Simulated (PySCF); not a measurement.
**C3H8BSSi (SMILES [SiH3]SB[C@H]1[CH]C1) (doublet): density, localisation and related maps**

Input file:

```
{"job": {"kind": "epr", "basis": "pcH-1"}, "charge": 0, "multiplicity": 2}
Si     3.234300     0.223429     0.153959
S      1.404492     1.073137    -0.617126
B      0.135690    -0.036052    -0.060548
C     -1.334755     0.253148    -0.451648
C     -2.306773    -0.832058    -0.696498
C     -2.449174    -0.116973     0.554047
H      3.138342     0.168165     1.607660
H      3.395269    -1.110105    -0.411411
H      4.236954     1.165143    -0.312136
H      0.421077    -0.962841     0.596613
H     -1.498534     1.156918    -1.041503
H     -2.979976    -0.961970    -1.517302
H     -2.119719    -0.589147     1.469844
H     -3.277871     0.568733     0.703882
```

Command:

```sh
OMP_NUM_THREADS=1 python probes_run.py task.json out
```

Geometry: GFN2-xTB.

Theory: PySCF 2.14.0, density-fitted response routines, UKS B3LYP, pcH-1 on B C H S Si, non-relativistic, mean-field spin-orbit, GIAO.

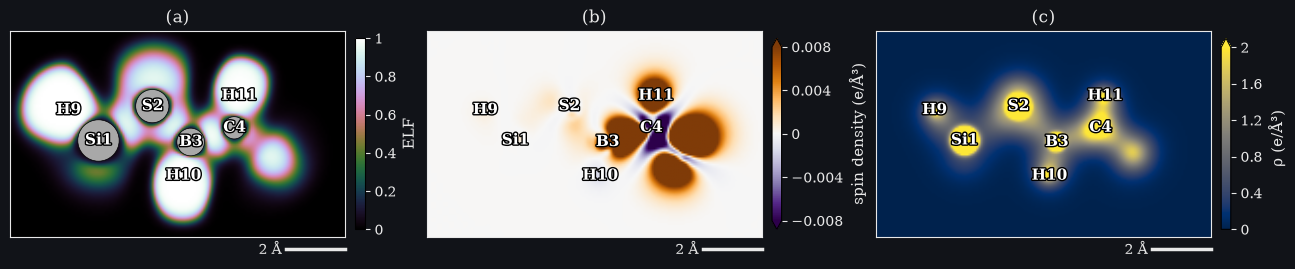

Figure 1. (a) electron localisation function; (b) spin density; (c) total electron density on the plane of atoms S2, B3 and H10. Grey discs cover the atomic cores in the ELF map.

Q: Interpret the plot.

A:
- The plane passes through Si, S, B, C and H nuclei.
- C–B (1.55 Å): ρ is about 1.5 e/Å³ halfway; the ELF peaks at about 1 between the atoms: localised, covalent bonding.
- B–S (1.77 Å): the density is about 1.3 e/Å³ at the midpoint; the ELF peaks at about 0.95 between the atoms: a covalent bond.
- Si–S (2.16 Å): ρ is about 0.82 e/Å³ halfway; the ELF peaks at about 0.95 between the atoms (localised, covalent bonding).
- C–H (1.09 Å): the density is about 2 e/Å³ at the midpoint; the ELF climbs to about 1 towards the hydrogen, as it does in any bond to H (an ordinary covalent bond to hydrogen).
- B–H (1.17 Å): ρ is about 1.3 e/Å³ halfway; the ELF climbs to about 1 towards the hydrogen (an ordinary covalent bond to hydrogen).
- The ELF also peaks beside S2, away from the bonds: non-bonding electrons, paired or unpaired.
- The unpaired spin (1 electron) lies mostly on C5 (about 0.7), in electrons by Hirshfeld's partition.

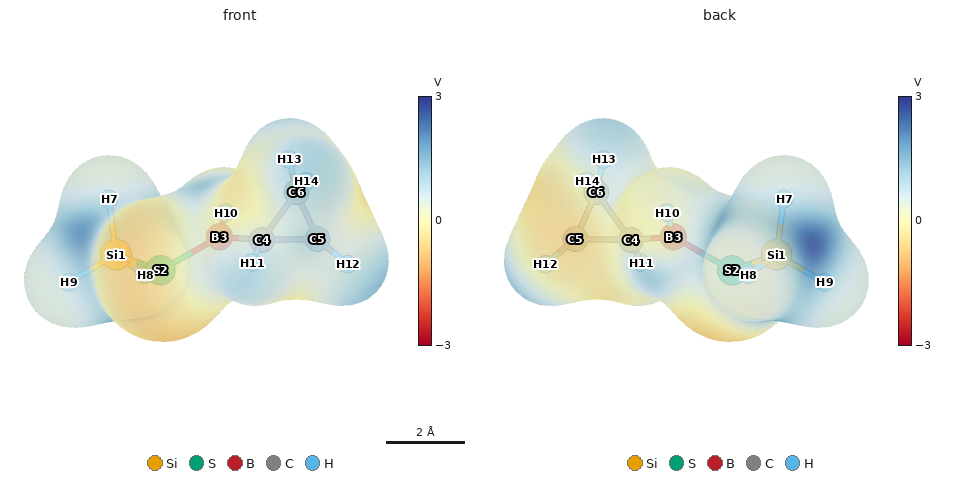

Figure 2. The electrostatic potential painted on the density surface at 0.004 e/bohr³, seen from the front and from behind; the colour scale runs from red (negative) to blue (positive).

Q: Where is the surface potential most negative and most positive?

A: The most negative region (about −0.7 V, or −16 kcal/mol for a unit charge) lies over S2, the most positive (about +2.4 V, or +55 kcal/mol for a unit charge) over Si1.

Timing: the PySCF run behind this (14 atoms in its input) needed 85 s on one thread of Intel Xeon at 2.7 GHz, with a peak memory of 0.94 GiB. The host was shared with other jobs, which can slow a run.
